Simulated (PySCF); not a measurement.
# NMR shielding calculation, with input and output: B$_{3}$N$_{3}$H$_{6}$

- system: B$_{3}$N$_{3}$H$_{6}$, SMILES B1NBNBN1
- method: GIAO PBE0/6-311G** NMR shielding, non-relativistic, gas phase (PySCF 2.14.0)

The geometry comes from this level: GFN2-xTB. It belongs to a series of runs on one base structure; here: PBE0/6-311G**; guess sap; aux def2-universal-jkfit.

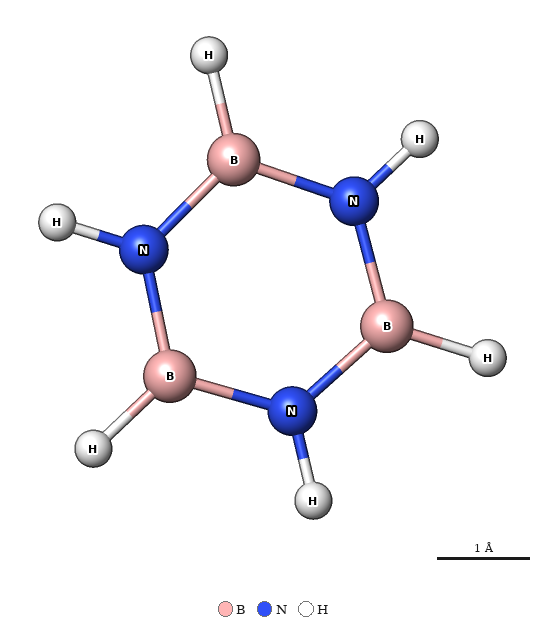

**Figure 1.** The structure (ball-and-stick view, seen at a tilt). Bond lengths as drawn: B–H 1.18 Å, B–N 1.42 Å and H–N 1.01 Å.

**Results in brief**

| quantity | value |
| --- | --- |
| outcome | converged |
| total energy | −242.425797 hartree |
| HOMO | −8.05 eV |
| LUMO | 0.60 eV |
| dipole moment | 0.00 D |
| isotropic shielding, B | 78.2 ppm |
| isotropic shielding, N | 127.4 to 127.5 ppm |
| isotropic shielding, H | 26.2 to 27.1 ppm |
| hardware | 1 CPU thread, shared host |
| wall time | 21 s |
| peak memory | 0.61 GiB |

Settings chosen away from the usual ones: PBE0/6-311G**; guess sap; aux def2-universal-jkfit.

**The input**
```
{"job": {"kind": "nmr", "xc": "PBE0", "basis": "6-311G**", "pop": false, "scf": {"guess": "sap", "aux": "def2-universal-jkfit"}}, "charge": 0, "multiplicity": 1}
B      0.957644    -1.070589    -0.082574
N      1.346206     0.246778     0.265841
B      0.431057     1.324931     0.355540
N     -0.927962     1.037544     0.075545
B     -1.388597    -0.254807    -0.278665
N     -0.417825    -1.284650    -0.347090
H      1.739307    -1.945335    -0.149618
H      2.319901     0.426404     0.457849
H      0.783234     2.407835     0.647453
H     -1.598671     1.788390     0.131352
H     -2.522820    -0.463412    -0.505281
H     -0.720276    -2.213775    -0.596379
```

The first line tells a small driver script what to run in PySCF; the rest is the geometry in Å.

Command:
```bash
OMP_NUM_THREADS=1 python <driver script> task.json out
```

**The program's output**
```
final grid: 98832 points
cycle   1  E = -237.6455927636  dE =  2.892e+00  |g| = 4.256e+00  |ddm| = 8.636e+00
cycle   2  E = -233.3549800392  dE =  4.291e+00  |g| = 6.087e+00  |ddm| = 9.502e+00
cycle   3  E = -242.2691976990  dE = -8.914e+00  |g| = 7.151e-01  |ddm| = 4.160e+00
cycle   4  E = -242.3889082625  dE = -1.197e-01  |g| = 3.670e-01  |ddm| = 8.273e-01
cycle   5  E = -242.4240233918  dE = -3.512e-02  |g| = 8.984e-02  |ddm| = 3.184e-01
cycle   6  E = -242.4253425995  dE = -1.319e-03  |g| = 4.629e-02  |ddm| = 6.621e-02
cycle   7  E = -242.4257615330  dE = -4.189e-04  |g| = 1.292e-02  |ddm| = 2.826e-02
cycle   8  E = -242.4257961214  dE = -3.459e-05  |g| = 2.071e-03  |ddm| = 7.948e-03
cycle   9  E = -242.4257970433  dE = -9.219e-07  |g| = 4.833e-04  |ddm| = 1.483e-03
cycle  10  E = -242.4257970998  dE = -5.650e-08  |g| = 6.163e-05  |ddm| = 3.795e-04
cycle  11  E = -242.4257971001  dE = -3.387e-10  |g| = 4.912e-05  |ddm| = 6.045e-05
cycle  12  E = -242.4257971006  dE = -4.996e-10  |g| = 6.022e-06  |ddm| = 2.645e-05
converged SCF energy = -242.4257971006

GIAO shielding tensors (ppm)
atom      isotropic    diamagn.    paramagn.     s11        s22        s33       span
  0 B       78.237     200.157    -121.920     50.431     63.701    120.578     70.148
  1 N      127.468     311.162    -183.694    -15.599    157.181    240.823    256.422
  2 B       78.220     200.171    -121.951     50.375     63.742    120.542     70.167
  3 N      127.511     311.157    -183.646    -15.550    157.215    240.868    256.418
  4 B       78.235     200.169    -121.933     50.413     63.727    120.566     70.152
  5 N      127.430     311.154    -183.724    -15.738    157.217    240.811    256.548
  6 H       27.094      30.894      -3.800     24.636     27.889     28.756      4.120
  7 H       26.220      30.044      -3.824     22.225     26.333     30.100      7.875
  8 H       27.087      30.886      -3.799     24.628     27.882     28.750      4.122
  9 H       26.227      30.053      -3.826     22.230     26.341     30.108      7.878
 10 H       27.090      30.889      -3.799     24.633     27.884     28.753      4.120
 11 H       26.223      30.051      -3.828     22.229     26.341     30.099      7.871
```

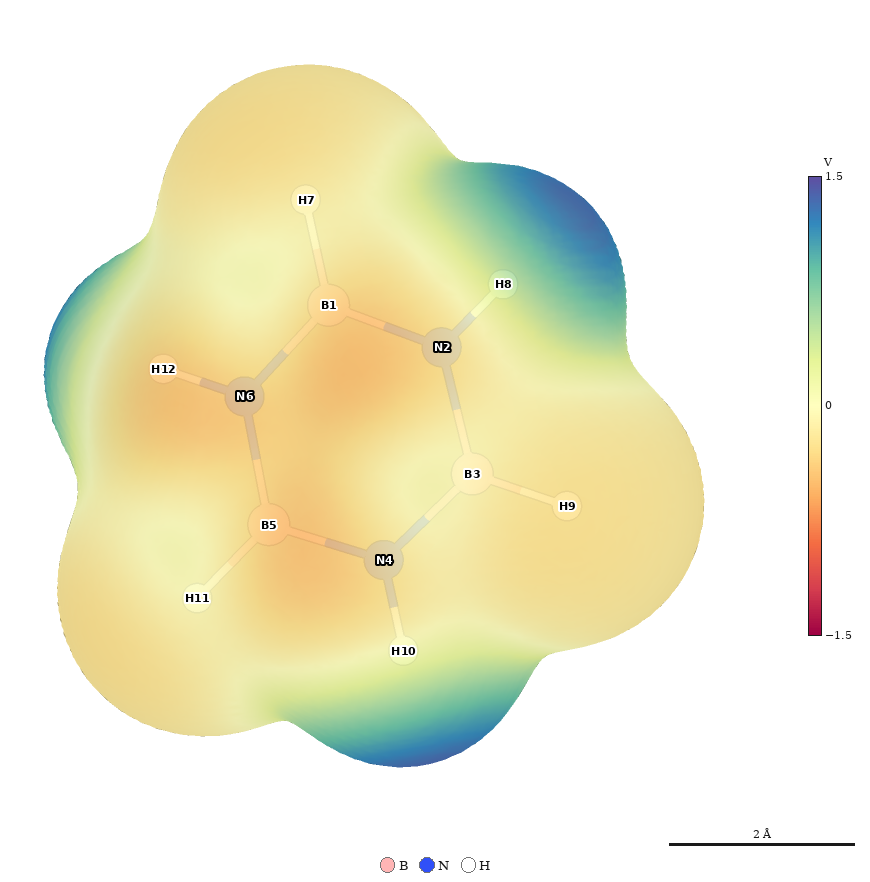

**Figure 2.** The molecular electrostatic potential painted on the density surface at 0.001 e/bohr³, seen at a tilt; red is negative and blue positive. Its dipole moment is zero.

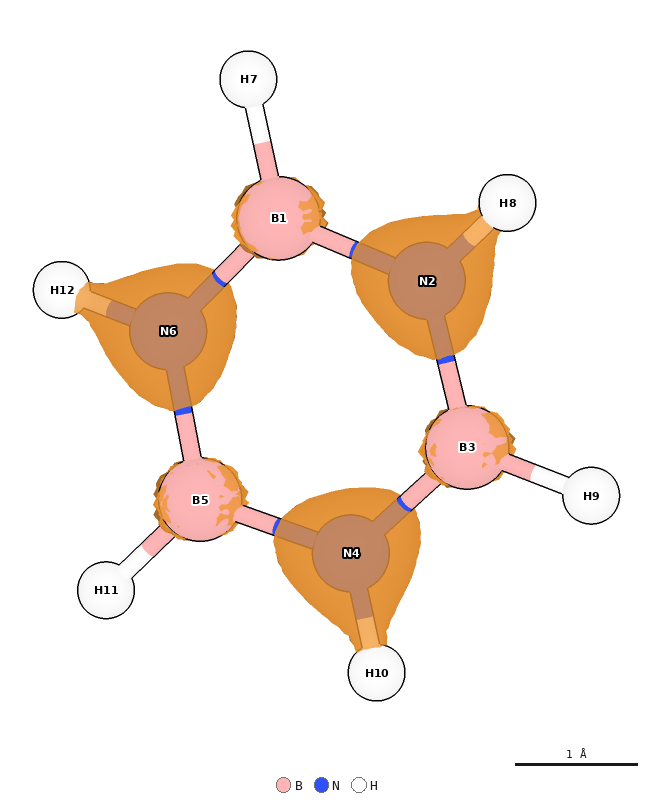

**Figure 3.** Isosurface of the total electron density at 2 e/Å³ (orange), seen at a tilt. At this value the surface falls into nine separate pieces. It is pinched off along the B–N (1.42 Å) and B–H (1.18 Å) contacts. On the grid the lowest density along these lines, outside the cores, is 1.4 e/Å³ (B–N, 1.42 Å), 2.3 e/Å³ (N–H, 1.01 Å) and 1.3 e/Å³ (B–H, 1.18 Å).

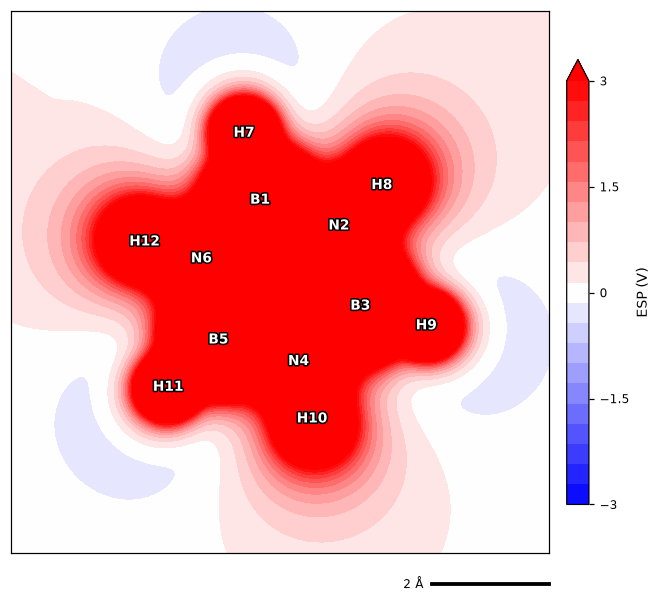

**Figure 4.** Molecular electrostatic potential on the molecular plane. The potential has no marked negative region in this plane.

Hardware: one thread of Intel Xeon Platinum 8259CL. The machine was shared with other jobs.
